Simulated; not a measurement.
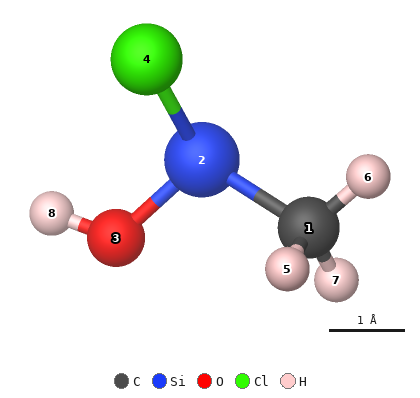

*The structure as given in the input (ball-and-stick view, seen at a tilt; atoms are numbered from 1 in the order of the input).*

Bond lengths as drawn: Cl–Si 2.05 Å, C–H 1.09 Å, C–Si 1.83 Å, H–O 0.96 Å and O–Si 1.62 Å.

**CH₄ClOSi: geometry relaxation**

System: CH₄ClOSi, multiplicity 2.
Method: PBE0/def2-SVP, UKS.

Figures and captions count atoms from 1; the log counts them from 0 in places.

**The input**
```yaml
crystal:
  periodic: [false, false, false]
  atoms:
    - {symbol: C, position_ang: [-1.142400, -0.178600, 0.512200]}
    - {symbol: Si, position_ang: [0.561300, 0.218400, -0.038000]}
    - {symbol: O, position_ang: [1.048100, -0.886600, -1.122500]}
    - {symbol: Cl, position_ang: [0.689400, 2.097500, -0.845100]}
    - {symbol: H, position_ang: [-1.833600, -0.141900, -0.331500]}
    - {symbol: H, position_ang: [-1.476300, 0.534700, 1.267700]}
    - {symbol: H, position_ang: [-1.171800, -1.182300, 0.942400]}
    - {symbol: H, position_ang: [1.860700, -0.738000, -1.608600]}
basis:
  gaussian: {orbitals: def2-SVP}
magnetization: {spin_polarized: true, initial_magnetization: 1}
hamiltonian: {xc: pbe0}
relax: {}
```

Hardware: 1 thread of Intel Xeon @ 2.50GHz (Skylake/Cascade Lake), 32 GiB of memory available, shared host.

Run as:
```bash
dft run in.yaml --threads 1 --pin off --max-ram 3480MiB --events-out events.jsonl --progress --plain --runs-dir runs
```

**Log**
```
The last accepted step is kept in runs//last_step.txt (removed where the run ends without a failure and the disk answers)
Functional definition: PBE0
  name "PBE0"
  parameter a = 0.25
  parameter kappa = 0.804
  parameter beta = 0.06672455060314922
  exchange = (1 - a)*pbe_x(kappa = kappa, mu = beta*pi^2/3) + a*exact_x
  correlation = pbe_c(beta = beta)
865 factors; integrals over basis functions are off by at most 2.9e-4 eV
mean field evaluation 1: about -23524.1045 eV, gradient 4.2e1 eV
mean field evaluation 2: about -23516.3442 eV, gradient 6.0e1 eV
mean field evaluation 4: about -23531.2860 eV, gradient 2.3e0 eV
mean field evaluation 8: about -23531.3180 eV, gradient 1.1e-1 eV
mean field evaluation 16: about -23531.3181 eV, gradient 7.9e-5 eV
mean field -23531.31813333 eV, -864.7599912996 hartree, gradient 7.9e-5 eV, S^2 0.751395; 0 other end points of the search recorded, 0 dependent functions left out
the calculation of the forces begins
reference -23531.31815805 eV, -864.7599922079 hartree; 25, 24 occupied and 59, 60 virtual orbitals, 865 factors
relax step   1: F+E_penalty+E_count = -23531.31813333 eV  Δ(F+E_penalty+E_count) = +0.000e0 eV  max|allowed force component| = 1.327e0 eV/Å  Δτ_max = 0.0000 Å  (29 SCF iters, accepted)
these checks for a lower state are left out or cut short: starts, cluster_reference, orbital_swaps, neighbouring_geometries, increment
865 factors; integrals over basis functions are off by at most 3.3e-4 eV
mean field -23531.38135390 eV, -864.7623146125 hartree, gradient 1.2e-5 eV, S^2 0.751553; 0 other end points of the search recorded, 0 dependent functions left out
the calculation of the forces begins
reference -23531.38137861 eV, -864.7623155209 hartree; 25, 24 occupied and 59, 60 virtual orbitals, 865 factors
relax step   2: F+E_penalty+E_count = -23531.38135390 eV  Δ(F+E_penalty+E_count) = -6.322e-2 eV  max|allowed force component| = 6.248e-1 eV/Å  Δτ_max = 0.0757 Å  (31 SCF iters, accepted)
these checks for a lower state are left out or cut short: starts, cluster_reference, orbital_swaps, neighbouring_geometries, increment
865 factors; integrals over basis functions are off by at most 3.3e-4 eV
mean field -23531.39595724 eV, -864.7628512754 hartree, gradient 3.4e-5 eV, S^2 0.751564; 0 other end points of the search recorded, 0 dependent functions left out
the calculation of the forces begins
reference -23531.39598202 eV, -864.7628521861 hartree; 25, 24 occupied and 59, 60 virtual orbitals, 865 factors
relax step   3: F+E_penalty+E_count = -23531.39595724 eV  Δ(F+E_penalty+E_count) = -1.460e-2 eV  max|allowed force component| = 2.307e-1 eV/Å  Δτ_max = 0.0368 Å  (28 SCF iters, accepted)
these checks for a lower state are left out or cut short: starts, cluster_reference, orbital_swaps, neighbouring_geometries, increment
865 factors; integrals over basis functions are off by at most 3.3e-4 eV
mean field evaluation 32: about -23531.3977 eV, gradient 3.9e-2 eV
mean field -23531.39769993 eV, -864.7629153181 hartree, gradient 3.3e-5 eV, S^2 0.751571; 0 other end points of the search recorded, 0 dependent functions left out
the calculation of the forces begins
reference -23531.39772467 eV, -864.7629162274 hartree; 25, 24 occupied and 59, 60 virtual orbitals, 865 factors
relax step   4: F+E_penalty+E_count = -23531.39769993 eV  Δ(F+E_penalty+E_count) = -1.743e-3 eV  max|allowed force component| = 9.040e-2 eV/Å  Δτ_max = 0.0122 Å  (29 SCF iters, accepted)
these checks for a lower state are left out or cut short: starts, cluster_reference, orbital_swaps, neighbouring_geometries, increment
865 factors; integrals over basis functions are off by at most 3.4e-4 eV
mean field -23531.39848338 eV, -864.7629441095 hartree, gradient 3.2e-5 eV, S^2 0.751569; 0 other end points of the search recorded, 0 dependent functions left out
the calculation of the forces begins
reference -23531.39850808 eV, -864.7629450172 hartree; 25, 24 occupied and 59, 60 virtual orbitals, 865 factors
relax step   5: F+E_penalty+E_count = -23531.39848338 eV  Δ(F+E_penalty+E_count) = -7.835e-4 eV  max|allowed force component| = 3.984e-2 eV/Å  Δτ_max = 0.0116 Å  (28 SCF iters, accepted)
these checks for a lower state are left out or cut short: starts, cluster_reference, orbital_swaps, neighbouring_geometries, increment
865 factors; integrals over basis functions are off by at most 3.4e-4 eV
mean field -23531.39830859 eV, -864.7629376860 hartree, gradient 3.0e-5 eV, S^2 0.751559; 0 other end points of the search recorded, 0 dependent functions left out
the calculation of the forces begins
reference -23531.39833322 eV, -864.7629385912 hartree; 25, 24 occupied and 59, 60 virtual orbitals, 865 factors
relax step   6: F+E_penalty+E_count = -23531.39830859 eV  Δ(F+E_penalty+E_count) = +1.748e-4 eV  max|allowed force component| = 1.970e-1 eV/Å  Δτ_max = 0.0197 Å  (28 SCF iters, rejected (line search))
these checks for a lower state are left out or cut short: starts, cluster_reference, orbital_swaps, neighbouring_geometries, increment
865 factors; integrals over basis functions are off by at most 3.4e-4 eV
mean field -23531.39883132 eV, -864.7629568959 hartree, gradient 1.7e-5 eV, S^2 0.751567; 0 other end points of the search recorded, 0 dependent functions left out
the calculation of the forces begins
reference -23531.39885599 eV, -864.7629578027 hartree; 25, 24 occupied and 59, 60 virtual orbitals, 865 factors
relax step   7: F+E_penalty+E_count = -23531.39883132 eV  Δ(F+E_penalty+E_count) = -3.479e-4 eV  max|allowed force component| = 3.010e-2 eV/Å  Δτ_max = 0.0099 Å  (27 SCF iters, accepted)
these checks for a lower state are left out or cut short: starts, cluster_reference, orbital_swaps, neighbouring_geometries, increment
865 factors; integrals over basis functions are off by at most 3.4e-4 eV
mean field -23531.39887855 eV, -864.7629586315 hartree, gradient 1.7e-5 eV, S^2 0.751566; 0 other end points of the search recorded, 0 dependent functions left out
the calculation of the forces begins
reference -23531.39890321 eV, -864.7629595378 hartree; 25, 24 occupied and 59, 60 virtual orbitals, 865 factors
relax step   8: F+E_penalty+E_count = -23531.39887855 eV  Δ(F+E_penalty+E_count) = -4.723e-5 eV  max|allowed force component| = 2.085e-2 eV/Å  Δτ_max = 0.0056 Å  (25 SCF iters, accepted)
these checks for a lower state are left out or cut short: starts, cluster_reference, orbital_swaps, neighbouring_geometries, increment
865 factors; integrals over basis functions are off by at most 3.4e-4 eV
mean field -23531.39885699 eV, -864.7629578393 hartree, gradient 1.1e-5 eV, S^2 0.751562; 0 other end points of the search recorded, 0 dependent functions left out
the calculation of the forces begins
reference -23531.39888161 eV, -864.7629587443 hartree; 25, 24 occupied and 59, 60 virtual orbitals, 865 factors
relax step   9: F+E_penalty+E_count = -23531.39885699 eV  Δ(F+E_penalty+E_count) = +2.156e-5 eV  max|allowed force component| = 2.195e-2 eV/Å  Δτ_max = 0.0161 Å  (27 SCF iters, rejected (line search))
these checks for a lower state are left out or cut short: starts, cluster_reference, orbital_swaps, neighbouring_geometries, increment
865 factors; integrals over basis functions are off by at most 3.4e-4 eV
mean field evaluation 64: about -23531.3985 eV, gradient 2.6e-1 eV
mean field -23531.39894385 eV, -864.7629610313 hartree, gradient 2.6e-5 eV, S^2 0.751561; 0 other end points of the search recorded, 0 dependent functions left out
the calculation of the forces begins
reference -23531.39896849 eV, -864.7629619370 hartree; 25, 24 occupied and 59, 60 virtual orbitals, 865 factors
relax step  10: F+E_penalty+E_count = -23531.39894385 eV  Δ(F+E_penalty+E_count) = -6.530e-5 eV  max|allowed force component| = 6.395e-3 eV/Å  Δτ_max = 0.0065 Å  (26 SCF iters, accepted)
```

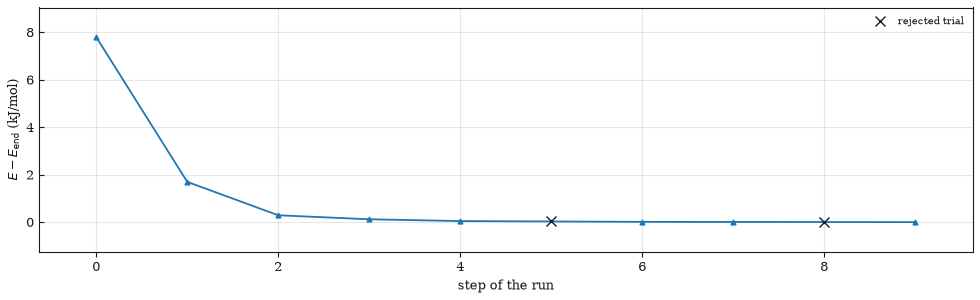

*Progress of the relaxation, step by step (the first geometry is step 0 here and step 1 in the log).*

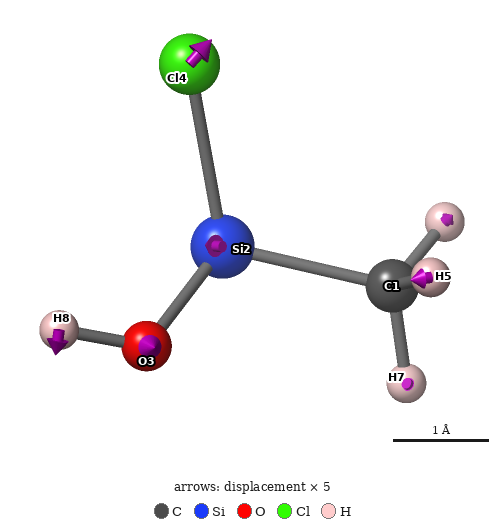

*The starting structure with the displacements as pink arrows, magnified 5 times (ball-and-stick view, seen at a tilt). The two geometries are laid on each other by the best rigid fit.*

After 9 geometry steps the energy has fallen by 7.80 kJ/mol. Largest force component: 1.3 eV/Å at the start, 0.0064 eV/Å at the end. The line search rejected the trial steps at points 5, 8 (counted from 0) and went back. The atom that moves furthest after the best rigid fit is Cl4 (0.072 Å). By element the largest moves are Cl 0.072 Å, O 0.063 Å, Si 0.056 Å, H 0.055 Å, C 0.012 Å. Among the contacts that change: Si2–Cl4 2.049 → 2.093 Å, Si2–O3 1.623 → 1.664 Å, C1–Si2 1.834 → 1.869 Å, C1–H5 1.091 → 1.102 Å. Among the angles that change: C1–Si2–O3 109.4° → 106.3°, C1–Si2–Cl4 112.0° → 109.0°, Si2–O3–H8 119.2° → 117.0°. (Atoms are counted from 1 in the order of the input.)

```
865 factors; integrals over basis functions are off by at most 3.4e-4 eV
mean field -23531.39894385 eV, -864.7629610313 hartree, gradient 2.6e-5 eV, S^2 0.751561; 1 other end points of the search recorded, 0 dependent functions left out
the calculation of the forces begins
reference -23531.39896849 eV, -864.7629619370 hartree; 25, 24 occupied and 59, 60 virtual orbitals, 865 factors
Total energy: -23531.39896849 eV, -864.7629619370 hartree
Atom 0 at    -1.135866    -0.179367     0.521937 Å, force    -0.000380    -0.000875    -0.002709 eV/Å
Atom 1 at     0.609559     0.223964    -0.009615 Å, force     0.006395    -0.002855     0.005374 eV/Å
Atom 2 at     1.013274    -0.893863    -1.174711 Å, force    -0.001489     0.000194    -0.002563 eV/Å
Atom 3 at     0.646461     2.151382    -0.825495 Å, force    -0.002935     0.001050    -0.001300 eV/Å
Atom 4 at    -1.796449    -0.148929    -0.359825 Å, force    -0.000775    -0.000022     0.001672 eV/Å
Atom 5 at    -1.495499     0.549203     1.262407 Å, force     0.000058    -0.000191    -0.000790 eV/Å
Atom 6 at    -1.177551    -1.187521     0.960632 Å, force    -0.001556     0.002470     0.000002 eV/Å
Atom 7 at     1.871472    -0.791669    -1.598730 Å, force     0.000682     0.000229     0.000315 eV/Å
Dipole moment:     0.067157    -0.228395     0.085519 e Å
```

**Trajectory as extended XYZ (Å, eV, eV/Å), 10 frames, from step=1 to step=10**
```
8
Properties=species:S:1:pos:R:3:forces:R:3 step=1 energy=-23531.31813
C    -1.1424   -0.1786    0.5122   -0.3289  -0.0715  -0.0046
Si    0.5613    0.2184   -0.0380    0.5574   0.3353   1.3273
O     1.0481   -0.8866   -1.1225    0.0635  -0.9659  -0.9127
Cl    0.6894    2.0975   -0.8451   -0.0874   0.7464  -0.3717
H    -1.8336   -0.1419   -0.3315   -0.2843  -0.0025  -0.2920
H    -1.4763    0.5347    1.2677   -0.0710   0.1913   0.1937
H    -1.1718   -1.1823    0.9424    0.0006  -0.2544   0.1064
H     1.8607   -0.7380   -1.6086    0.1502   0.0212  -0.0463
8
Properties=species:S:1:pos:R:3:forces:R:3 step=2 energy=-23531.38135
C    -1.1329   -0.1745    0.5107   -0.2115  -0.1624   0.2085
Si    0.6120    0.2012    0.0155    0.0166   0.6248   0.0852
O     1.0286   -0.8834   -1.1461    0.1484  -0.5268  -0.3848
Cl    0.6378    2.1155   -0.8423    0.0542   0.0419   0.0735
H    -1.8101   -0.1348   -0.3553    0.0458   0.0292  -0.0956
H    -1.4792    0.5462    1.2624   -0.0304   0.0493   0.0538
H    -1.1814   -1.1825    0.9449   -0.0495  -0.0717   0.0455
H     1.8606   -0.7646   -1.6133    0.0263   0.0157   0.0139
8
Properties=species:S:1:pos:R:3:forces:R:3 step=3 energy=-23531.39596
C    -1.1389   -0.1787    0.5176   -0.0885  -0.0455   0.0507
Si    0.6053    0.2238   -0.0052    0.0916   0.2307   0.0341
O     1.0373   -0.9003   -1.1453   -0.0352  -0.1232  -0.1276
Cl    0.6480    2.1508   -0.8446   -0.0166  -0.1252   0.0427
H    -1.8140   -0.1324   -0.3520    0.0199   0.0091  -0.0181
H    -1.4873    0.5372    1.2758   -0.0012   0.0127  -0.0072
H    -1.1844   -1.1925    0.9443    0.0135   0.0080  -0.0119
H     1.8695   -0.7847   -1.6140    0.0165   0.0334   0.0374
8
Properties=species:S:1:pos:R:3:forces:R:3 step=4 energy=-23531.39770
C    -1.1386   -0.1788    0.5199   -0.0318  -0.0232   0.0353
Si    0.6086    0.2260   -0.0034    0.0436   0.0904  -0.0407
O     1.0307   -0.8965   -1.1548   -0.0380  -0.0562  -0.0361
Cl    0.6452    2.1494   -0.8414   -0.0082  -0.0653   0.0329
H    -1.8077   -0.1342   -0.3550    0.0215   0.0051  -0.0034
H    -1.4911    0.5395    1.2745    0.0023  -0.0006  -0.0143
H    -1.1834   -1.1923    0.9474    0.0078   0.0155  -0.0121
H     1.8716   -0.7900   -1.6107    0.0027   0.0343   0.0383
8
Properties=species:S:1:pos:R:3:forces:R:3 step=5 energy=-23531.39848
C    -1.1373   -0.1787    0.5216    0.0120   0.0033   0.0126
Si    0.6103    0.2286   -0.0043    0.0105  -0.0230  -0.0398
O     1.0223   -0.8939   -1.1624   -0.0212  -0.0170   0.0026
Cl    0.6423    2.1490   -0.8369   -0.0025   0.0074   0.0057
H    -1.8001   -0.1360   -0.3581    0.0082  -0.0003   0.0032
H    -1.4938    0.5414    1.2724    0.0000  -0.0059  -0.0104
H    -1.1800   -1.1920    0.9490    0.0000   0.0089  -0.0048
H     1.8716   -0.7951   -1.6048   -0.0069   0.0266   0.0309
8
Properties=species:S:1:pos:R:3:forces:R:3 step=6 energy=-23531.39831 accepted=F
C    -1.1350   -0.1786    0.5246   -0.0232  -0.0013  -0.0561
Si    0.6088    0.2255   -0.0130    0.0008   0.0062   0.0205
O     1.0108   -0.8925   -1.1784    0.1971   0.0101  -0.0893
Cl    0.6423    2.1509   -0.8337   -0.0057   0.0034   0.0048
H    -1.7976   -0.1387   -0.3563    0.0113  -0.0040   0.0190
H    -1.4949    0.5432    1.2709    0.0101   0.0111   0.0110
H    -1.1792   -1.1910    0.9527    0.0066  -0.0028   0.0064
H     1.8802   -0.7955   -1.5902   -0.1968  -0.0227   0.0839
8
Properties=species:S:1:pos:R:3:forces:R:3 step=7 energy=-23531.39883
C    -1.1368   -0.1793    0.5224    0.0129   0.0060  -0.0047
Si    0.6108    0.2256   -0.0076   -0.0301  -0.0084   0.0087
O     1.0179   -0.8957   -1.1676   -0.0055  -0.0110  -0.0035
Cl    0.6473    2.1473   -0.8364   -0.0048   0.0073   0.0039
H    -1.7997   -0.1401   -0.3575    0.0097   0.0000   0.0027
H    -1.4947    0.5431    1.2698    0.0030   0.0020  -0.0022
H    -1.1805   -1.1909    0.9531    0.0050   0.0047  -0.0027
H     1.8711   -0.7867   -1.5995    0.0099  -0.0005  -0.0024
8
Properties=species:S:1:pos:R:3:forces:R:3 step=8 energy=-23531.39888
C    -1.1362   -0.1800    0.5219    0.0045   0.0122  -0.0015
Si    0.6107    0.2250   -0.0076   -0.0209  -0.0112  -0.0043
O     1.0154   -0.8942   -1.1707    0.0024  -0.0063  -0.0015
Cl    0.6478    2.1492   -0.8315   -0.0044   0.0027   0.0056
H    -1.7985   -0.1453   -0.3586    0.0097   0.0009   0.0003
H    -1.4944    0.5463    1.2652   -0.0027   0.0018   0.0027
H    -1.1800   -1.1894    0.9574    0.0062   0.0006   0.0000
H     1.8706   -0.7883   -1.5996    0.0052  -0.0006  -0.0013
8
Properties=species:S:1:pos:R:3:forces:R:3 step=9 energy=-23531.39886 accepted=F
C    -1.1351   -0.1787    0.5215    0.0019  -0.0112  -0.0008
Si    0.6105    0.2210   -0.0108    0.0054   0.0044   0.0029
O     1.0134   -0.8958   -1.1780   -0.0005   0.0220   0.0016
Cl    0.6406    2.1527   -0.8176    0.0083  -0.0068  -0.0090
H    -1.7943   -0.1513   -0.3614   -0.0026  -0.0020   0.0033
H    -1.4948    0.5537    1.2582    0.0031  -0.0006  -0.0023
H    -1.1777   -1.1846    0.9647   -0.0091  -0.0035   0.0010
H     1.8727   -0.7937   -1.6001   -0.0065  -0.0024   0.0034
8
Properties=species:S:1:pos:R:3:forces:R:3 step=10 energy=-23531.39894
C    -1.1359   -0.1794    0.5219   -0.0004  -0.0009  -0.0027
Si    0.6096    0.2240   -0.0096    0.0064  -0.0029   0.0054
O     1.0133   -0.8939   -1.1747   -0.0015   0.0002  -0.0026
Cl    0.6465    2.1514   -0.8255   -0.0029   0.0010  -0.0013
H    -1.7964   -0.1489   -0.3598   -0.0008   0.0000   0.0017
H    -1.4955    0.5492    1.2624    0.0001  -0.0002  -0.0008
H    -1.1776   -1.1875    0.9606   -0.0016   0.0025   0.0000
H     1.8715   -0.7917   -1.5987    0.0007   0.0002   0.0003
```

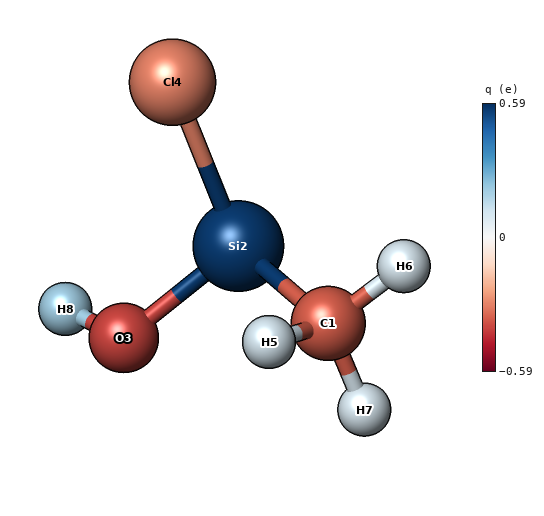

*Mulliken charges, as the colour of each atom (ball-and-stick view, seen at a tilt; atoms are numbered from 1 in the order of the input).*

By element: C −0.35, Si +0.56, O −0.40, Cl −0.29 and H +0.09 to +0.20 e.

**Key numbers**

| quantity | value |
| --- | --- |
| outcome | converged |
| total energy | −864.762962 hartree |
| basis functions | 84 |
| largest force | 0.009 eV/Å |
| ⟨S²⟩ | 0.752 |
| SCF solution under orbital rotations | stable |
| dipole moment | 1.22 D |
| wall time | 56 s |
| peak memory | 0.24 GiB |
